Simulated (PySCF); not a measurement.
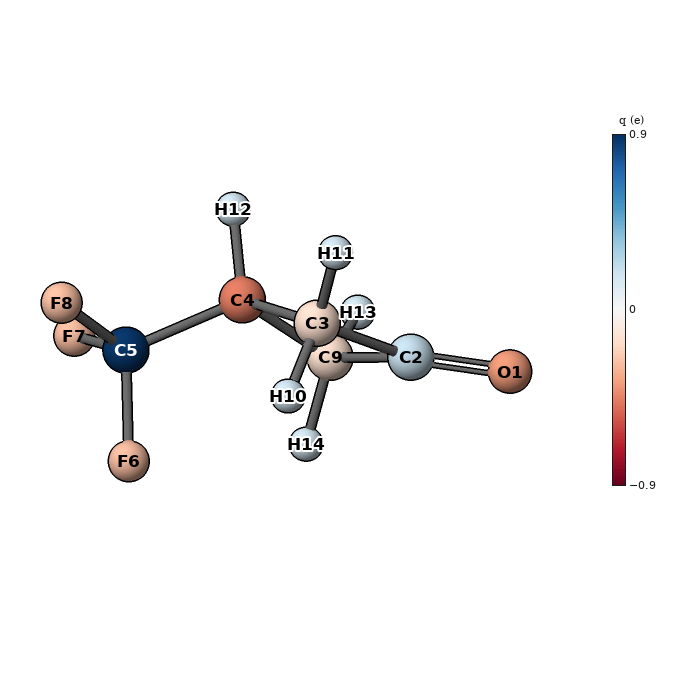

Atoms are coloured by their Mulliken charges. The computed structure is the end point of a PBE0-D3(BJ)/def2-SVP optimisation. No frequency run is at hand to confirm it as a minimum. Method: PBE0/pcSseg-1 in acetonitrile (IEF-PCM) (PySCF 2.14.0).

Q: Which atom carries the highest charge (most positive or least negative)?

A: C5 (0.87 e).

Q: And the lowest?

A: C4 (−0.46 e).

List the Mulliken charges.

```
atom  value (e)
  O1      −0.38
  C2       0.20
  C3      −0.15
  C4      −0.46
  C5       0.87
  F6      −0.28
  F7      −0.27
  F8      −0.27
  C9      −0.15
 H10       0.18
 H11       0.18
 H12       0.18
 H13       0.18
 H14       0.18
```

Mulliken values depend strongly on the basis set and can even reverse the polarity of a bond.

Run time: the PBE0/pcSseg-1 NMR shielding run behind this (14 atoms in its input) took 22 s of wall time on one thread of Arm Neoverse V2, with a peak memory of 0.96 GiB. The host was shared with other jobs.
